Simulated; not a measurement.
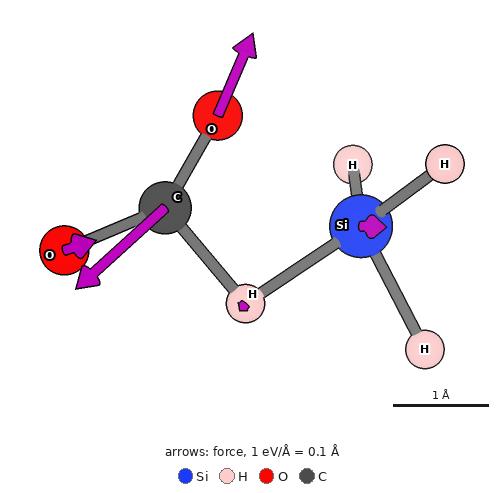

Starting geometry of CH₄O₂Si with the computed forces as purple arrows. Style: ball-and-stick. Shown at a tilt.

All numbers below come from an electronic-structure code, RKS CAM-B3LYP-D4/6-31G.

The input:
```yaml
crystal:
  periodic: [false, false, false]
  atoms:
    - {symbol: Si, position_ang: [-0.546327, -0.459835, -0.504506]}
    - {symbol: H, position_ang: [0.726341, 0.483717, -0.421216]}
    - {symbol: H, position_ang: [-0.278053, -0.626791, -1.960558]}
    - {symbol: H, position_ang: [-1.844012, 0.201484, -0.451907]}
    - {symbol: H, position_ang: [-0.513092, -1.880335, 0.011034]}
    - {symbol: O, position_ang: [-0.164283, 0.220740, 1.351286]}
    - {symbol: C, position_ang: [0.754979, 0.746417, 0.903414]}
    - {symbol: O, position_ang: [1.720716, 1.509616, 1.188256]}
basis:
  gaussian: {orbitals: 6-31G}
hamiltonian: {xc: {name: CAM-B3LYP}, dispersion: d4}
saddle:
  f_tol: 0.02
  max_steps: 40
  mode_guess:
    - [-0.2034, 0.1193, 0.3481]
    - [0.2706, 0.1838, 0.2388]
    - [0.0985, 0.0908, 0.3077]
    - [-0.1559, -0.1135, -0.0782]
    - [-0.1048, -0.0278, -0.0350]
    - [0.0313, -0.1460, -0.4062]
    - [0.1440, -0.2079, -0.4632]
    - [-0.0803, 0.1015, 0.0880]
```

Launched with:
```bash
dft run in.yaml --threads 2 --pin off --events-out ev --progress --plain --max-ram 4352MiB
```

Question: Is this structure relaxed? If not, where do the atoms go?

Answer: It isn't relaxed: the largest force vector, on C7, is 13.76 eV/Å. The final displacements follow the starting forces only in part (cosine between the two patterns 0.49). After 9 geometry steps the energy has fallen by 96.1 kJ/mol. The largest force component goes from 11 to 0.0043 eV/Å. The largest move after the best rigid fit is that of Si1, 0.14 Å. By element the largest moves are Si 0.14 Å, C 0.12 Å, H 0.10 Å, O 0.08 Å. Among the contacts that change: Si1–O6 2.013 → 2.194 Å, Si1–H2 1.586 → 1.766 Å, O6–C7 1.150 → 1.265 Å, C7–O8 1.263 → 1.198 Å. Among the angles between lasting bonds that change: H2–Si1–H5 121.6° → 115.1°, Si1–H2–C7 100.6° → 106.2°, H3–Si1–H5 102.9° → 107.9°.

The run behind this (8 atoms in its input) needed 75 s of wall time on 2 threads of Arm Neoverse V1. The host was shared with other jobs. The program was a development build.
